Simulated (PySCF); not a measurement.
**C5H5O, charge +1, SMILES `c1cc[o+]cc1`: what the electrons do**

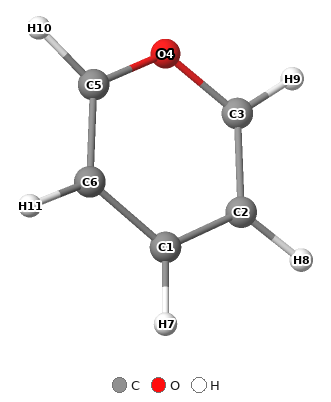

The molecule, with its atoms numbered as below. No frequency check shows the geometry to be a minimum.

Cartesian coordinates (Å):

```
C1      -0.0004    1.3994    0.0000
C2      -1.2014    0.6901    0.0000
C3      -1.1404   -0.6885    0.0000
O4       0.0004   -1.3281    0.0000
C5       1.1408   -0.6879    0.0000
C6       1.2011    0.6907    0.0000
H7      -0.0007    2.4800    0.0000
H8      -2.1551    1.1945    0.0000
H9      -2.0110   -1.3346    0.0000
H10      2.0117   -1.3335    0.0000
H11      2.1545    1.1956    0.0000
```

## 1. Bonding charge

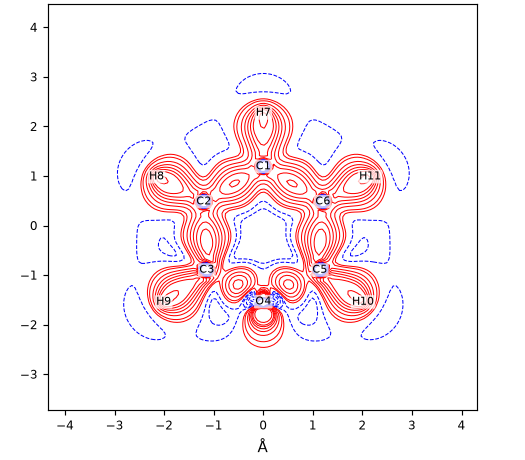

Deformation density (molecule less spherical, spin-averaged free atoms) in the molecular plane; contours at ±0.05 to ±0.8 e/Å³; solid red lines: gain, dashed blue lines: loss.

Computed with PySCF, TPSS/def2-SVPD, geometry: GFN2-xTB.

Q: Describe the bonding that the map shows.

A: C3–H9 and C5–H10: +0.81 e/Å³ at the bond critical point (bond length 1.08 Å). C1–H7: +0.77 e/Å³ at the bond critical point (bond length 1.08 Å). C2–H8 and C6–H11: +0.75 e/Å³ at the bond critical point (bond length 1.08 Å). C5–C6 and C2–C3: +0.65 e/Å³ at the bond critical point (bond length 1.38 Å). C1–C2 and C1–C6: +0.61 e/Å³ at the bond critical point (bond length 1.40 Å). O4–C5 and C3–O4: +0.17 e/Å³ at the bond critical point (bond length 1.31 Å). In all, 2.3 electrons gather in the regions of gain relative to the promolecule of neutral atoms (the regions of loss give up this much and the cation's charge besides).

Q: Where do the Hirshfeld charges lie?

A: The highest Hirshfeld charge is on C3 and C5 (+0.15 e), the lowest on C2 and C6 (+0.03 e).

## 2. Local ionisation energy

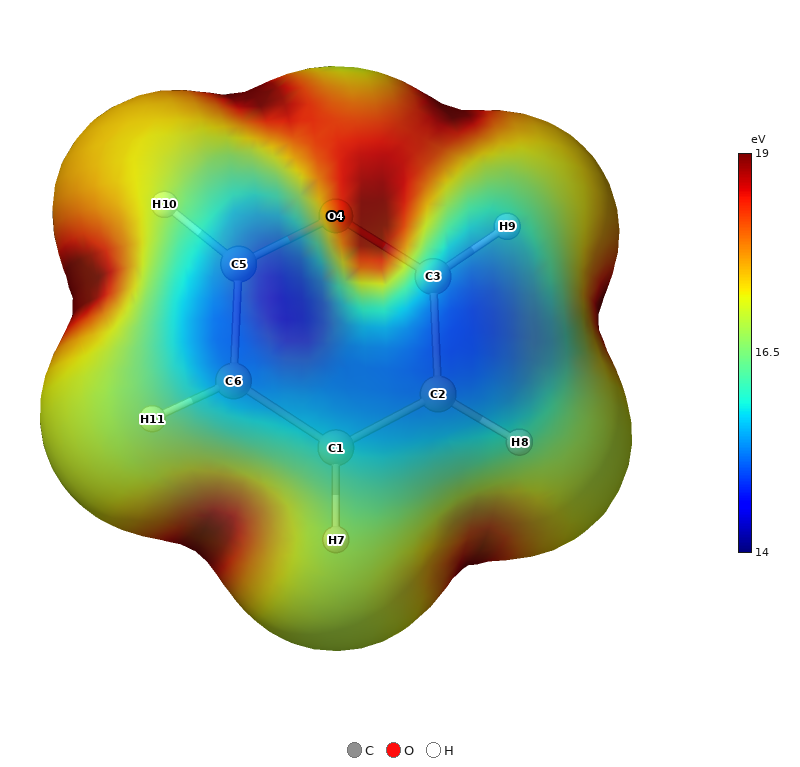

Average local ionisation energy on the surface of electron density 0.001 a.u.

Q: Locate the minima of the map.

A: The lowest value is 14.8 eV, off the molecular plane, over C6 (2.0 Å), and at like points elsewhere. Further minima include 16.9 eV, 1.7 Å from O4. For comparison, the highest occupied orbital lies at −13.0 eV.

## 3. Localised orbitals

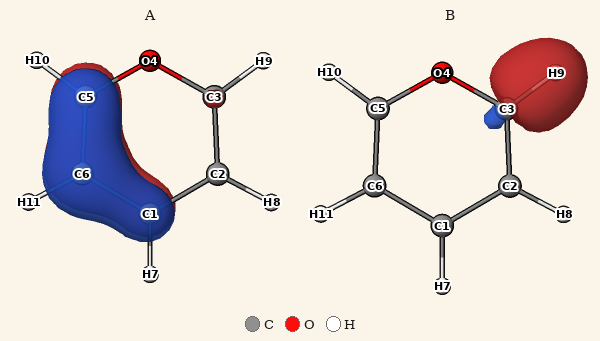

Intrinsic bond orbitals (IBO), occupied; each surface holds about 70 % of the orbital's density. Energies are diagonal elements of the Fock matrix.

Method: B3LYP/def2-TZVP; geometry: GFN2-xTB; program: PySCF.

Q: What does each orbital represent in a Lewis picture?

A: By panel:
- A: delocalised π orbital mainly over C6, C5 and C1 (C6 47 %, C5 30 %, C1 19 %; −14.8 eV)
- B: σ bond C3–H9 (C3 62 %, H9 38 %; −20.4 eV)

Time and hardware: of two timed runs behind this (inputs of 11 atoms), the shorter needed 26 s of wall time and the longer 54 s, on one thread of Intel Xeon Platinum 8259CL (Skylake/Cascade Lake). The hosts were shared with other jobs.
